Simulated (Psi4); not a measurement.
**ZnF2 (SMILES [F][Zn][F]) at 3 levels**

We compute a comparison of 3 runs (MP2/def2-TZVP, QCISD(T)/def2-SV(P)) of ZnF2. 

The calculation is run with Psi4 1.11.

## 1. The molecule

The species is ZnF2 (3 atoms), meant as a singlet with charge 0. As SMILES, `[F][Zn][F]`. Geometry: a GFN1-xTB relaxation, a rough one for these elements and not checked as a minimum.

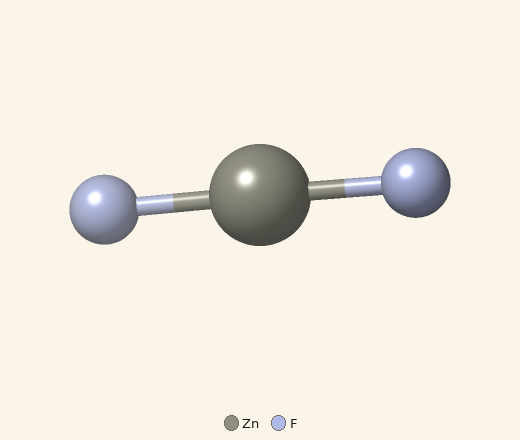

The structure, seen from a chosen angle (zinc grey, fluorine light blue).

## 2. A single-point energy at MP2/def2-TZVP (run 1)

File calc.in:

```
memory 1600 mb

molecule {
  0 1
  Zn    -0.009230    -0.005300    -0.000580
  F     -0.012290    -0.018300     1.657000
  F      0.021520     0.023590    -1.656420
  symmetry c1
}

set {
  puream true
  e_convergence 1e-09
  d_convergence 1e-08
  scf_type pk
  num_frozen_docc 7
  mp2_type conv
}

E, wfn = energy("mp2/def2-TZVP", return_wfn=True)
```

Run with:

```sh
$ psi4 -n 1 calc.in calc.out
```

calc.out:

```text
[...]
  Running in c1 symmetry.
[...]
  Nuclear repulsion =  185.387666656451188
[...]
  Multiplicity = 1
[...]
  Nalpha       = 24
  Nbeta        = 24
[...]
    Number of basis functions: 110
[...]
   @RHF iter   1: -1975.04863876459262   -2.35239e+00   3.22078e-02 DIIS/ADIIS
[...]
   @RHF iter  13: -1976.82034075543311    0.00000e+00   4.10028e-09 DIIS
[...]
    Orbital Energies [Eh]
    ---------------------
    Doubly Occupied:
       1A   -353.363353     2A    -44.423612     3A    -38.990420
       4A    -38.990419     5A    -38.982748     6A    -26.235788
       7A    -26.235603     8A     -5.707672     9A     -3.914434
      10A     -3.914434    11A     -3.913035    12A     -1.526457
      13A     -1.511448    14A     -0.872517    15A     -0.872514
      16A     -0.863284    17A     -0.860147    18A     -0.860147
      19A     -0.617223    20A     -0.607840    21A     -0.607795
      22A     -0.599434    23A     -0.581121    24A     -0.581117
[...]
  @RHF Final Energy: -1976.82034075543311
   => Energetics <=
    Nuclear Repulsion Energy =            185.3876666564511879
    One-Electron Energy =               -3133.1508885560269846
    Two-Electron Energy =                 970.9428811441428024
    Total Energy =                      -1976.8203407554331079
[...]
 Multipole Moments:
 ------------------------------------------------------------------------------------
     Multipole            Electronic (a.u.)      Nuclear  (a.u.)        Total (a.u.)
 ------------------------------------------------------------------------------------
 L = 1.  Multiply by 2.5417464519 to convert [e a0] to [Debye]
 Dipole X            :          0.0414208           -0.0032023            0.0382185
 Dipole Y            :         -0.0028335            0.0001745           -0.0026589
 Dipole Z            :          0.0000000           -0.0000000            0.0000000
 Magnitude           :                                                    0.0383109
[...]
	SCS-MP2 Total Energy (a.u.)        : -1977.91124039649026
	SOS-MP2 Total Energy (a.u.)        : -1977.86912578519468
	SCSN-MP2 Total Energy (a.u.)       : -1977.46867397669916
[...]
	SOS-PI-MP2 Total Energy (a.u.)     : -1977.94980155671465
[...]
	MP2 Total Energy (a.u.)            : -1977.99546961908095
[...]
```

Wall time 11 s (1 thread of Intel Xeon Platinum 8259CL at 2.50GHz (Skylake/Cascade Lake), shared host); peak memory 0.83 GiB.

## 3. A single-point energy at QCISD(T)/def2-SV(P) (run 2)

File job.json:

```json
{
 "schema_name": "qcschema_input",
 "schema_version": 1,
 "molecule": {
  "schema_name": "qcschema_molecule",
  "schema_version": 2,
  "symbols": ["Zn", "F", "F"],
  "geometry": [-0.01744217, -0.01001555, -0.00109604, -0.02322473, -0.03458199, 3.13127619, 0.04066691, 0.04457864, -3.13018015],
  "molecular_charge": 0,
  "molecular_multiplicity": 1,
  "fix_symmetry": "c1"
 },
 "driver": "energy",
 "model": {
  "method": "qcisd(t)",
  "basis": "def2-SV(P)"
 },
 "keywords": {
  "scf_type": "pk",
  "freeze_core": true
 }
}
```

Run with:

```sh
$ psi4 --qcschema job.json -n 1 --memory 1600MB
```

stdout:

```text
[...]
  Running in c1 symmetry.
[...]
  Nuclear repulsion =  185.387666613427797
[...]
  Multiplicity = 1
[...]
  Nalpha       = 24
  Nbeta        = 24
[...]
    Number of basis functions: 52
[...]
   @RHF iter   1: -1975.05159298729041   -3.00562e+00   3.83779e-02 DIIS/ADIIS
[...]
   @RHF iter  12: -1976.31410365781426   -9.09495e-13   1.68551e-09 DIIS
[...]
    Orbital Energies [Eh]
    ---------------------
    Doubly Occupied:
       1A   -353.341164     2A    -44.413007     3A    -38.991676
       4A    -38.991675     5A    -38.984688     6A    -26.210538
       7A    -26.210303     8A     -5.704886     9A     -3.913532
      10A     -3.913532    11A     -3.911951    12A     -1.484165
      13A     -1.467086    14A     -0.870162    15A     -0.870161
      16A     -0.859080    17A     -0.859080    18A     -0.857380
      19A     -0.596155    20A     -0.594500    21A     -0.594465
      22A     -0.585173    23A     -0.565751    24A     -0.565747
[...]
  @RHF Final Energy: -1976.31410365781426
   => Energetics <=
    Nuclear Repulsion Energy =            185.3876666134277968
    One-Electron Energy =               -3132.6918307776577421
    Two-Electron Energy =                 970.9900605064156025
    Total Energy =                      -1976.3141036578142575
[...]
 Multipole Moments:
 ------------------------------------------------------------------------------------
     Multipole            Electronic (a.u.)      Nuclear  (a.u.)        Total (a.u.)
 ------------------------------------------------------------------------------------
 L = 1.  Multiply by 2.5417464519 to convert [e a0] to [Debye]
 Dipole X            :          0.0434052           -0.0032023            0.0402029
 Dipole Y            :         -0.0027637            0.0001745           -0.0025892
 Dipole Z            :          0.0000000            0.0000000            0.0000000
 Magnitude           :                                                    0.0402862
[...]
      * MP2 total energy:                  -1976.875864927186
[...]
      * MP3 total energy:                  -1976.840955345403
[...]
      * QCISD total energy:                -1976.864232070911
[...]
```

The result, in JSON:

```text
{
 "driver": "energy",
 "model": {
  "method": "qcisd(t)",
  "basis": "def2-SV(P)"
 },
 "success": true,
 "return_result": -1976.871760929045,
 "properties": {
  "calcinfo_nbasis": 52,
  "calcinfo_nmo": 52,
  "calcinfo_nalpha": 24,
  "calcinfo_nbeta": 24,
  "calcinfo_natom": 3,
  "nuclear_repulsion_energy": 185.3876666134278,
  "return_energy": -1976.871760929045,
  "scf_one_electron_energy": -3132.6918307776577,
  "scf_two_electron_energy": 970.9900605064156,
  "scf_dipole_moment": [0.04020289295735113, -0.002589180568575933, 2.514344487901443e-15],
  "scf_total_energy": -1976.3141036578143,
  "scf_iterations": 12,
  "mp2_same_spin_correlation_energy": -0.17060416661156172,
  "mp2_opposite_spin_correlation_energy": -0.3911571027600329,
  "mp2_singles_energy": 0.0,
  "mp2_doubles_energy": -0.5617612693715947,
  "mp2_correlation_energy": -0.5617612693715947,
  "mp2_total_energy": -1976.8758649271858
 }
}
```

It took 6 s on 1 thread of Intel Xeon Platinum 8259CL at 2.50GHz (Skylake/Cascade Lake), shared host; peak memory 0.23 GiB.

## 4. A single-point energy at QCISD(T)/def2-SV(P) (Cholesky decomposition) (run 3)

File run.py:

```python
import numpy as np
from ase.calculators.psi4 import Psi4
from ase import Atoms

mol = Atoms(['Zn', 'F', 'F'], positions=[
    [-0.009230, -0.005300, -0.000580],
    [-0.012290, -0.018300, 1.657000],
    [0.021520, 0.023590, -1.656420],
])
calc = Psi4(atoms=mol, method='qcisd(t)', basis='def2-SV(P)', memory='1600MB', num_threads=1, charge=0, multiplicity=1, label='calc')
calc.psi4.set_options({'scf_type': 'cd', 'freeze_core': True})
mol.calc = calc

print(f'energy: {mol.get_potential_energy():.6f} eV')
```

Run with:

```sh
$ python run.py
```

calc.dat:

```text
[...]
  Running in c1 symmetry.
[...]
  Nuclear repulsion =  185.387666656451131
[...]
  Multiplicity = 1
[...]
  Nalpha       = 24
  Nbeta        = 24
[...]
    Number of basis functions: 52
[...]
   @RHF iter   1: -1975.05106914172893   -3.00584e+00   3.83786e-02 DIIS/ADIIS
[...]
   @RHF iter  12: -1976.31356413624076   -2.27374e-13   1.65751e-09 DIIS
[...]
    Orbital Energies [Eh]
    ---------------------
    Doubly Occupied:
       1A   -353.341198     2A    -44.413092     3A    -38.991799
       4A    -38.991798     5A    -38.984811     6A    -26.210588
       7A    -26.210352     8A     -5.704969     9A     -3.913522
      10A     -3.913476    11A     -3.912094    12A     -1.484244
      13A     -1.467163    14A     -0.870225    15A     -0.870173
      16A     -0.859145    17A     -0.858956    18A     -0.857348
      19A     -0.596193    20A     -0.594580    21A     -0.594545
      22A     -0.585197    23A     -0.565848    24A     -0.565843
[...]
  @RHF Final Energy: -1976.31356413624076
   => Energetics <=
    Nuclear Repulsion Energy =            185.3876666564511311
    One-Electron Energy =               -3132.6881427656044252
    Two-Electron Energy =                 970.9869119729125941
    Total Energy =                      -1976.3135641362407569
[...]
 Multipole Moments:
 ------------------------------------------------------------------------------------
     Multipole            Electronic (a.u.)      Nuclear  (a.u.)        Total (a.u.)
 ------------------------------------------------------------------------------------
 L = 1.  Multiply by 2.5417464519 to convert [e a0] to [Debye]
 Dipole X            :         -0.0376543            0.0027775           -0.0348768
 Dipole Y            :         -0.0216049            0.0015939           -0.0200110
 Dipole Z            :         -0.0027669            0.0001745           -0.0025924
 Magnitude           :                                                    0.0402933
[...]
      * MP2 total energy:                  -1976.875275299140
[...]
      * MP3 total energy:                  -1976.840373669434
[...]
      * QCISD total energy:                -1976.863642845251
[...]
```

The script printed:

```text
energy: -53793.404502 eV
```

Wall time 6.9 s (1 thread of Intel Xeon Platinum 8259CL at 2.50GHz (Skylake/Cascade Lake), shared host); peak memory 0.25 GiB.

## 5. All runs side by side

```csv
run,level,frozen core orbitals,SCF convergence threshold,energy (Eh),HOMO energy (eV),LUMO energy (eV),HOMO–LUMO gap (eV),wall time
1,MP2/def2-TZVP,7,1e-09,-1977.995470,-15.81,1.32,17.14,11 s
2,QCISD(T)/def2-SV(P),11,–,-1976.871761,-15.39,1.35,16.74,6 s
3,QCISD(T)/def2-SV(P) (Cholesky decomposition),11,–,-1976.871169,-15.40,1.35,16.75,6.9 s
```

## 6. Summary of results

| quantity | value |
| --- | --- |
| run 3: total energy | -1976.87117 Eh |
| run 3: HOMO energy (Hartree–Fock orbitals) | -15.40 eV |
| run 3: LUMO energy (Hartree–Fock orbitals) | 1.35 eV |
| run 3: HOMO–LUMO gap (Hartree–Fock orbitals) | 16.75 eV |
| run 3: correlation energy (11 core orbitals frozen) | -557.6 mEh |
| run 3: T1 diagnostic | 0.018 |

All runs together took 24 s, the longest 11 s.
